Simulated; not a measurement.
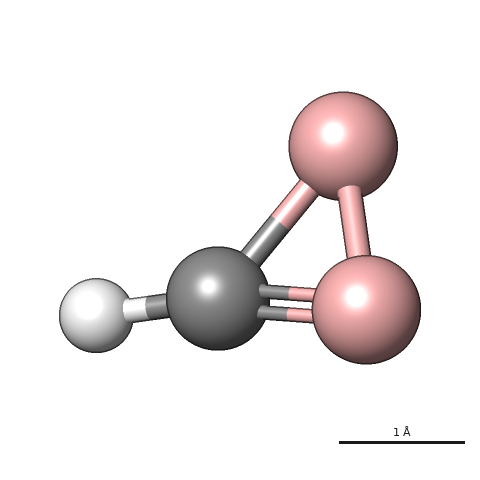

Multiple sticks mark multiple bonds (one Kekulé form). Colours: boron pink, carbon grey, hydrogen white.

State: neutral, doublet. Computed geometry: PBE0-D4/def2-TZVP optimisation. No frequency run is at hand to confirm it as a minimum.

What is the molecular formula?

CHB₂, 4 atoms: 1 carbon, 1 hydrogen and 2 boron.

How many sets of symmetry-equivalent atoms are there?

4: 1 B, 1 B, 1 C, 1 H.

Give a SMILES string for it.

[B]1B=C1

Timing: the PBE0-D4/def2-TZVP relaxation behind this (4 atoms in its input) needed 12 s of wall time on 2 threads of Arm Neoverse V1. The host was shared, so the time is rough. The program was a development build.
